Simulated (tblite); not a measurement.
**Frequency calculation of C$_{4}$H$_{13}$BSSi**

System: C$_{4}$H$_{13}$BSSi.
Method: GFN2-xTB harmonic vibrations, gas phase (tblite 0.8.0).

It belongs to a series of runs on one base structure; here: H on C replaced by C2H5.

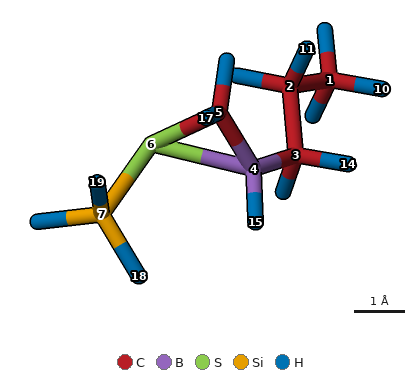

*The structure (stick view, seen at an oblique angle; atoms are numbered from 1 in the order of the input).*

Input file:
```
{"job": {"kind": "ir", "xc": "GFN2-xTB", "basis": "xTB"}, "charge": 0, "multiplicity": 1}
C     -3.173579     0.031579    -0.914140
C     -1.770928    -0.420165    -0.523820
C     -1.049164     0.625649     0.328075
B      0.453427     0.297348     0.748977
C      1.086103    -1.117930     0.586637
S      1.662273    -0.231629    -0.926617
Si     3.622394     0.483127    -0.346028
H     -3.669761    -0.725682    -1.518127
H     -3.129850     0.953744    -1.490357
H     -3.777300     0.212486    -0.026530
H     -1.841268    -1.358678     0.031307
H     -1.189871    -0.609848    -1.430074
H     -1.081808     1.581887    -0.204061
H     -1.629793     0.786752     1.242703
H      1.048906     1.103540     1.368988
H      0.492593    -1.964823     0.262099
H      1.936458    -1.446781     1.174595
H      3.508458     1.662949     0.499380
H      4.264547    -0.621946     0.357955
H      4.233013     0.769100    -1.633695
```

The first line tells a small driver script what to run in tblite; the rest is the geometry in Å.

Command:
```bash
OMP_NUM_THREADS=1 python <driver script> task.json out
```

What the program printed:
```
mode    cm-1     km/mol
  1     -14.4      1.42
  2      55.0      0.49
  3      80.1      0.07
  4      98.3      1.74
  5     143.4      0.88
  6     167.1     22.13
  7     205.4     14.00
  8     236.1      0.91
  9     273.7     39.51
 10     327.5      5.15
 11     478.2     49.40
 12     489.7     10.87
 13     529.5     43.71
 14     559.6     38.97
 15     653.9      4.31
 16     700.8      4.18
 17     733.9    139.87
 18     763.8    342.00
 19     765.7    301.66
 20     778.6     34.87
 21     805.6     97.41
 22     853.4      1.75
 23     870.3     52.19
 24     962.4      0.83
 25     982.3      2.23
 26    1011.7     18.29
 27    1028.1     32.46
 28    1075.7      7.40
 29    1086.5      0.75
 30    1133.4      8.60
 31    1195.2    143.83
 32    1235.2      2.52
 33    1275.7      1.75
 34    1288.2      1.18
 35    1361.8      3.73
 36    1415.2      0.24
 37    1443.1      7.20
 38    1490.2      4.76
 39    1501.7      1.17
 40    1507.4      1.92
 41    1509.7      0.95
 42    2303.2    215.89
 43    2332.7    166.67
 44    2359.2    186.56
 45    2564.4    152.24
 46    2929.4     35.67
 47    2956.3     25.48
 48    2960.2     68.03
 49    2972.4     52.23
 50    3021.3     59.40
 51    3022.8     30.99
 52    3023.0     64.37
 53    3029.9     36.40
 54    3049.8     13.08
```

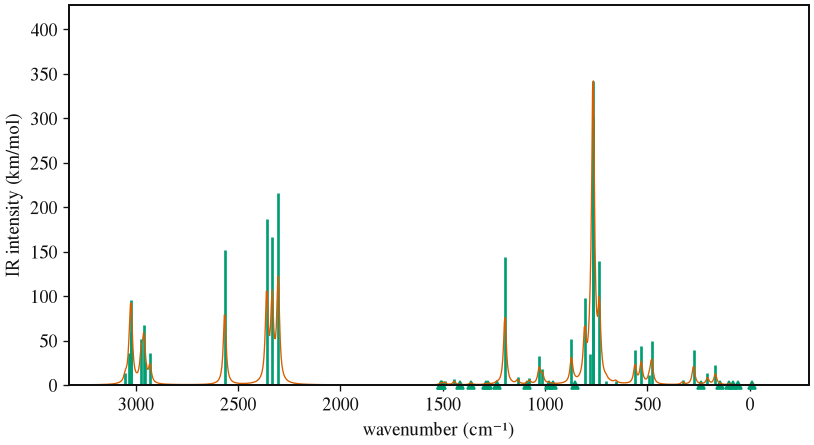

*Harmonic infrared spectrum, unscaled: sticks (degenerate modes added up, dark ones marked on the axis) with a Lorentzian envelope of 16 cm⁻¹ full width, scaled to the tallest stick; imaginary modes are drawn at negative wavenumbers.*

54 modes from 14i to 3050 cm⁻¹, 1 imaginary beyond 8i (14i cm⁻¹): not a clean minimum; so soft a mode can be a shallow saddle, an incomplete relaxation or noise of the force constants. The strongest line is at 764 cm⁻¹ (342 km/mol).

Key numbers:

- outcome: converged
- total energy: −582.8027 eV
- zero-point energy: 99.4950 kcal/mol
- hardware: 1 CPU thread, shared host
- wall time: 3 s
- peak memory: 0.18 GiB

Hardware used: one thread of Intel Xeon at 2.5 GHz. The machine was shared with other jobs.
